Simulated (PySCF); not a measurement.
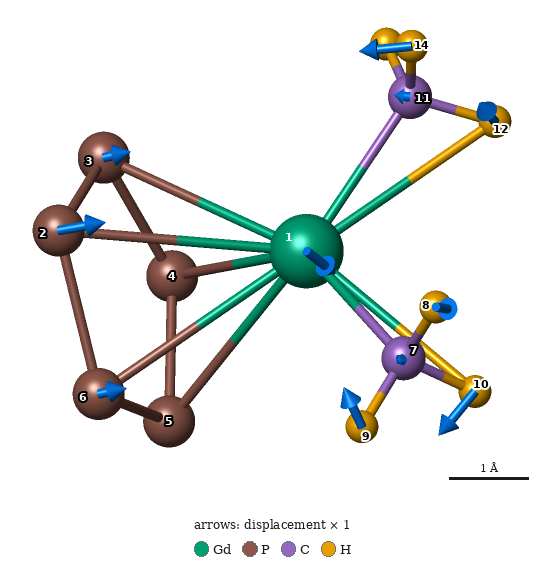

A relaxation of C₂H₆GdP₅. The starting structure is drawn; blue arrows show the displacements, at their true length. The two geometries are superimposed by the best rigid fit.

Style: ball-and-stick. Shown at a tilt.

The start is a saddle point found before, displaced along its imaginary mode.

Computed with PySCF 2.14.0, RKS TPSS, Gd lcecp-1-SVP with ECP53, P def2-SVP, C def2-SVP, H def2-SVP; non-relativistic Hamiltonian with scalar-relativistic core potentials; density fitting. 

**What happened in the run?**

The largest move after the best rigid fit is that of an H atom, 0.75 Å. By element the largest moves are H 0.75 Å, Gd 0.69 Å, P 0.64 Å, C 0.21 Å. Among the contacts that change: Gd–P 3.238 → 3.094 Å, Gd–H 2.964 → 2.876 Å, Gd–P 3.222 → 3.152 Å, C–H 1.138 → 1.109 Å. Bond angles that change, for instance: Gd–C–H 108.7° → 103.6°, Gd–C–H 118.1° → 122.2°, Gd–C–H 109.4° → 105.6°. Over 43 geometry steps the energy falls by 2.38 kcal/mol. The largest force component goes from 0.65 to 0.013 eV/Å. Cost: 9.2 min on 4 threads of Arm Neoverse V1 (shared host), peak memory 3.4 GiB.
